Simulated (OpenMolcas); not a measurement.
# doublet [CH3]2+: a chain of runs

Aim: a series of 9 runs (ROHF/6-31G, CASSCF(7,7)/6-31G, CASPT2(7,7)/6-31G, CASPT2[IPEA 0](7,7)/6-31G, SC-NEVPT2(7,7)/6-31G, PC-NEVPT2(7,7)/6-31G, MC-PDFT[tPBE](7,7)/6-31G, MRCI(7,7)/6-31G, and more) of doublet [CH3]2+. 

The results are computed with OpenMolcas 26.06.

## Step 1: Starting point

[CH3]2+: 4 atoms, total charge +2, spin state doublet. As SMILES of the parent species, `[CH3+]`. The coordinates come from a GFN2-xTB relaxation. That shape belongs to the parent species and isn't relaxed for this state.

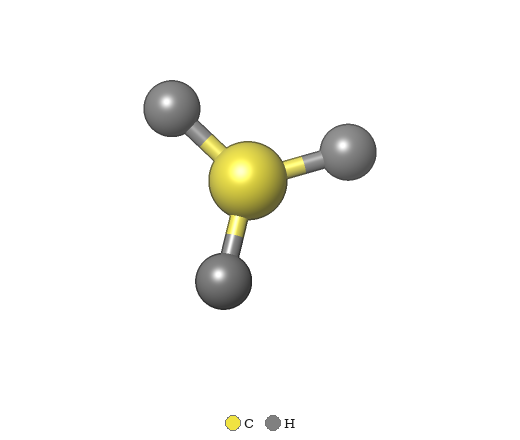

The structure, seen from a chosen angle (carbon yellow, hydrogen grey).

## Step 2: A single-point energy at ROHF/6-31G (run 1)

step1.input reads:

```
&gateway
 baslib = $CurrDir
 coord
 4
 angstrom
 C        0.000420      -0.000440      -0.000010
 H        0.271950       0.604130       0.882170
 H       -1.001660       0.102540      -0.449280
 H        0.729290      -0.706230      -0.432890
 basis = 6-31G
 group = NoSym

&seward

&scf
 uhf
 charge = 2
 spin = 2
 prorbitals = 1 1

&rasscf
 fileorb = $Project.UnaOrb
 spin = 2
 nactel = 1 0 0
 inactive = 3
 ras2 = 1
 outorbitals = Canonical
 orblisting = Nothing
```

The basis set 6-31G is read from a file made from the Basis Set Exchange's data (not shown).

Launch:

```bash
export MOLCAS_MEM=1860
pymolcas step1.input > step1.log
```

Standard output, shortened:

```text
--- Start Module: gateway ---
[...]
--- Stop Module: gateway /rc=_RC_ALL_IS_WELL_ ---
[...]
      Basis functions           15
[...]
--- Start Module: scf ---
[...]
       Convergence after  28 Iterations
[...]
::    Total SCF energy                                -38.3117519438
[...]
      Total spin, S                                     0.5045690631
[...]
--- Stop Module: scf /rc=_RC_ALL_IS_WELL_ ---
--- Start Module: rasscf ---
[...]
      Number of active orbitals                  1
[...]
      Spin quantum number                      0.5
[...]
      Active orbitals                            1
[...]
      Number of CSFs                             1
[...]
      Number of root(s) required                 1
[...]
      Convergence after 19 iterations
[...]
      printout of CI-coefficients larger than  0.05 for root  1
      energy=     -38.308870
      conf/sym  1     Coeff  Weight
             1  u   1.00000 1.00000
      Natural orbitals and occupation numbers for root  1
      sym 1:   1.000000
      ************************************************************************************************************************
      *                                                    Final results                                                     *
[...]
::    RASSCF root number  1 Total energy:    -38.30887024
[...]
      Total electronic charge=    7.000000
      Total            charge=    2.000000
[...]
      Dipole Moment (debye):
      Origin of the operator (angstrom)=    0.0003   -0.0003   -0.0000
                   X= -6.5923E-01               Y=  8.0099E-02               Z= -2.8143E-01           Total=  7.2125E-01
      Center of Charge (angstrom)
[...]
--- Stop Module: rasscf /rc=_RC_ALL_IS_WELL_ ---
[...]
```

Wall time 2.9 s (1 thread of Arm Neoverse V1, shared host); peak memory 0.37 GiB.

## Step 3: The energy at CASSCF(7,7)/6-31G (run 2)

step2.input reads:

```
* CH3 CASSCF

&GATEWAY
 BasLib = $CurrDir
 Coord
 4
 angstrom
 C        0.000420      -0.000440      -0.000010
 H        0.271950       0.604130       0.882170
 H       -1.001660       0.102540      -0.449280
 H        0.729290      -0.706230      -0.432890
 Basis = 6-31G
 Group = NoSym

&SEWARD

&RASSCF
 FileOrb = $CurrDir/step1.RasOrb
 Alter = 1
 1 1 8
 Spin = 2
 Nactel = 7 0 0
 Inactive = 0
 Ras2 = 7
 OrbListing = Nothing
```

The basis set 6-31G is read from a file made from the Basis Set Exchange's data (not shown).

Launch:

```bash
export MOLCAS_MEM=1860
pymolcas step2.input > step2.log
```

Standard output, shortened:

```text
--- Start Module: gateway ---
[...]
--- Stop Module: gateway /rc=_RC_ALL_IS_WELL_ ---
--- Start Module: seward ---
[...]
      Basis functions           15
--- Stop Module: seward /rc=_RC_ALL_IS_WELL_ ---
--- Start Module: rasscf ---
[...]
      Number of active orbitals                  7
[...]
      Spin quantum number                      0.5
[...]
      Active orbitals                            7
[...]
      Number of CSFs                           784
[...]
      Number of root(s) required                 1
[...]
 ###    WARNING: Large orbital rotation.                                     ###
 ###############################################################################
      Molecular orbital   8 of symmetry 1 MO space 3  weight is    0.257782
[...]
 ###    ERROR: Rasscf and CI energies differ.                                ###
 ###############################################################################
      iteration                     2
[...]
      Convergence after 21 iterations
[...]
      printout of CI-coefficients larger than  0.05 for root  1
      energy=     -38.351018
      conf/sym  1111111     Coeff  Weight
           133  022u002  -0.98787 0.97589
           662  002u202  -0.05229 0.00273
      Natural orbitals and occupation numbers for root  1
      sym 1:   0.017273   1.976573   1.976650   1.001455   0.014509   0.013563   1.999977
      ************************************************************************************************************************
      *                                                    Final results                                                     *
[...]
::    RASSCF root number  1 Total energy:    -38.35101793
[...]
      Total electronic charge=    7.000000
      Total            charge=    2.000000
[...]
      Dipole Moment (debye):
      Origin of the operator (angstrom)=    0.0003   -0.0003   -0.0000
                   X= -7.7781E-01               Y=  8.8820E-02               Z= -3.3825E-01           Total=  8.5281E-01
      Center of Charge (angstrom)
[...]
 ###    WARNING: There were warnings during the execution                    ###
 ###    Please, check the output with care!                                  ###
 ###############################################################################
--- Stop Module: rasscf /rc=_RC_ALL_IS_WELL_ ---
[...]
```

Run time: 3.3 s. Hardware: 1 thread of Arm Neoverse V1, shared host; peak memory 0.37 GiB.

[end of part 1 of 2]
